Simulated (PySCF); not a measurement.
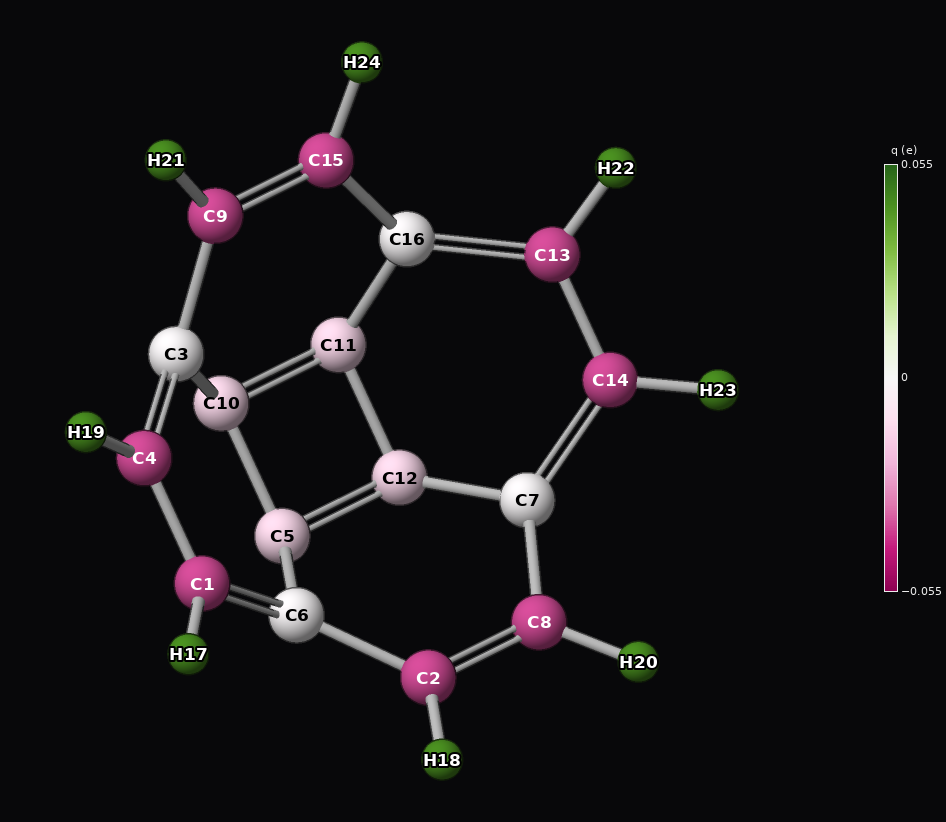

Atoms are coloured by their Hirshfeld charges. The computed structure is the end point of a GFN2-xTB optimisation. No frequency run is at hand to confirm it as a minimum. Level of theory: CAM-B3LYP/6-31G*, gas phase (PySCF 2.14.0).

Give the Hirshfeld charges atom by atom.

| atom | value (e) |
| --- | --- |
| C1 | −0.04 |
| C2 | −0.04 |
| C3 | 0.00 |
| C4 | −0.04 |
| C5 | −0.01 |
| C6 | 0.00 |
| C7 | 0.00 |
| C8 | −0.04 |
| C9 | −0.04 |
| C10 | −0.01 |
| C11 | −0.01 |
| C12 | −0.01 |
| C13 | −0.04 |
| C14 | −0.04 |
| C15 | −0.04 |
| C16 | 0.00 |
| H17 | 0.04 |
| H18 | 0.04 |
| H19 | 0.04 |
| H20 | 0.04 |
| H21 | 0.04 |
| H22 | 0.04 |
| H23 | 0.04 |
| H24 | 0.04 |

Time and hardware: the TDDFT CAM-B3LYP/6-31G* run behind this (24 atoms in its input) took 55 s on one thread of Arm Neoverse V2, with a peak memory of 0.69 GiB. The host was shared with other jobs, which can slow a run.
